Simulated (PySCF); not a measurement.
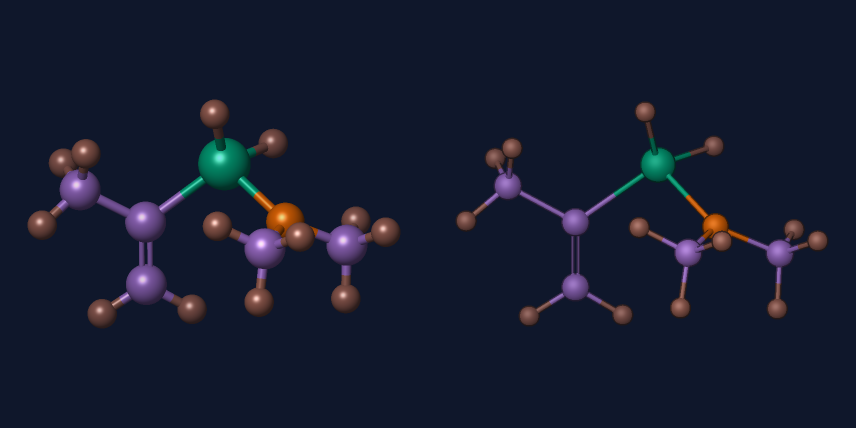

Two views of one molecule. Colours: carbon purple, aluminium teal, oxygen orange, hydrogen brown.

The geometry was computed by an optimisation with GFN2-xTB. No frequency run is at hand to confirm it as a minimum.

Describe the molecule.

It has 20 atoms: 5 carbon, 13 hydrogen, 1 aluminium and 1 oxygen (C5H13AlO). Its SMILES string is `C=[C](C)[AlH2-][O+](C)C`. Among its groups: alkene. This geometry has C1 symmetry. Coordination, clear cases only: 2 C trigonal planar; 3 C tetrahedral; 1 O trigonal planar.

The parts below concern this one geometry. Atoms keep their numbers from picture to picture.

**Electronic properties**

No frequency run is at hand to confirm it as a minimum. Level of theory: PBE0/def2-SVPD, gas phase (PySCF 2.14.0). Excitations: vertical, linear response.

Predict the main results.

- dipole moment: 4.77 D
- HOMO energy (Kohn–Sham orbital): −6.77 eV
- LUMO energy (Kohn–Sham orbital): 0.00 eV
- HOMO–LUMO gap: 6.77 eV
- mean static polarisability: 96.6 bohr³
- lowest vertical singlet excitation: 5.47 eV
- its oscillator strength: 0.001
- brightest of the 6 lowest singlets: 5.91 eV
- its oscillator strength: 0.05

**NMR shielding**

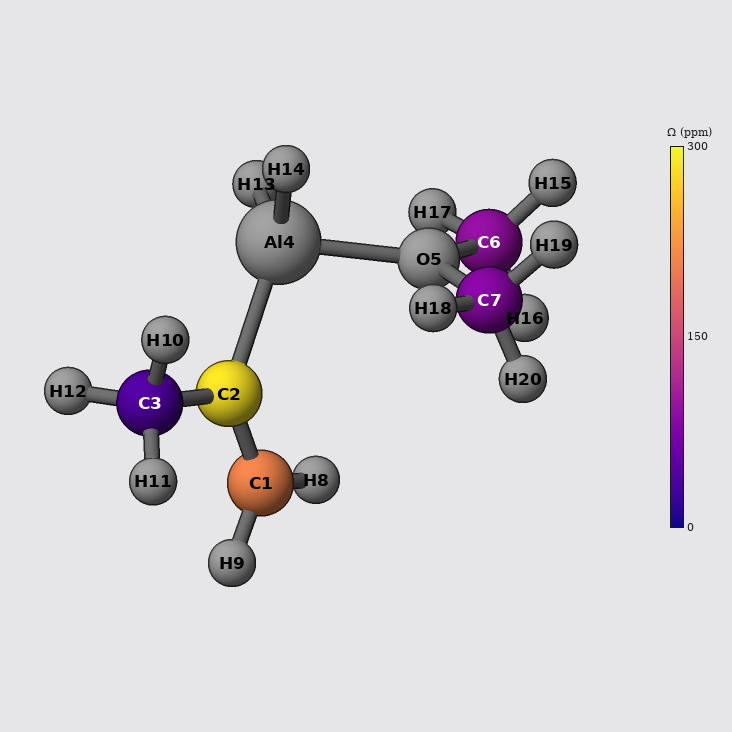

The C atoms are coloured by the span of their shielding tensor. No frequency run is at hand to confirm it as a minimum. Properties computed with GIAO PBE0/pcSseg-1 NMR shielding, non-relativistic, gas phase (PySCF 2.14.0). Principal shieldings σ11 ≤ σ22 ≤ σ33, span Ω = σ33 − σ11, skew κ = 3(σiso − σ22)/Ω.

Question: Which C atom has the most anisotropic shielding?

Answer: C2, with a span of 285 ppm.

Give the shielding tensors of the C atoms.

| atom | σ11 | σ22 | σ33 | σiso | Ω | κ |
| --- | --- | --- | --- | --- | --- | --- |
| C1 | −63.8 | 83.8 | 146.3 | 55.5 | 210.1 | −0.41 |
| C2 | −102.6 | −24.5 | 181.9 | 18.3 | 284.5 | 0.45 |
| C3 | 143.1 | 145.8 | 185.6 | 158.2 | 42.5 | 0.87 |
| C6 | 91.1 | 93.2 | 184.1 | 122.8 | 93.1 | 0.95 |
| C7 | 94.4 | 96.5 | 178.3 | 123.1 | 83.9 | 0.95 |

Shieldings and span in ppm.

**Quadrupole coupling**

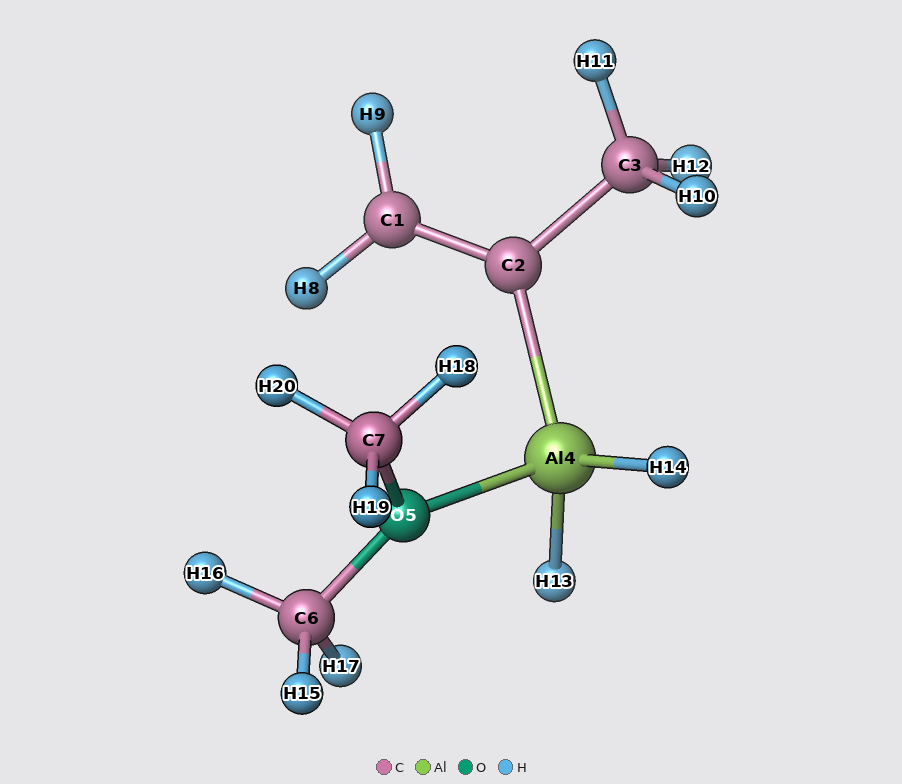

No frequency run is at hand to confirm it as a minimum. Electric field gradients from the ground-state density, PBE0/pcSseg-1 (PySCF 2.14.0), non-relativistic apart from any core potentials.

Give the largest field-gradient component, the quadrupole coupling constant and the asymmetry for 27Al at Al4 (Q = 146.6 mb), 17O at O5 (Q = −25.6 mb), 2H at H8 (Q = 2.86 mb), 2H at H9 (Q = 2.86 mb), 2H at H10 (Q = 2.86 mb), 2H at H11 (Q = 2.86 mb).

| atom | V_zz (a.u.) | e²qQ/h (MHz) | η |
| --- | --- | --- | --- |
| Al4 | 0.946 | 32.6 | 0.16 |
| O5 | −2.070 | 12.45 | 0.68 |
| H8 | 0.333 | 0.223 | 0.06 |
| H9 | 0.324 | 0.218 | 0.06 |
| H10 | 0.304 | 0.204 | 0.03 |
| H11 | 0.312 | 0.210 | 0.02 |

The geometry is semi-empirical. Around Al such bond lengths and angles can be off by a tenth of an ångström or more and by several degrees, and values that hang on the shape move with them.

Wall times with 20 atoms in the input: PBE0/pcSseg-1 NMR shielding, 52 s; TDDFT PBE0/def2-SVPD, 67 s. They ran on one thread of Intel Xeon Platinum 8259CL. The times give a sense of scale, and aren't a controlled comparison. The hosts were shared with other jobs.
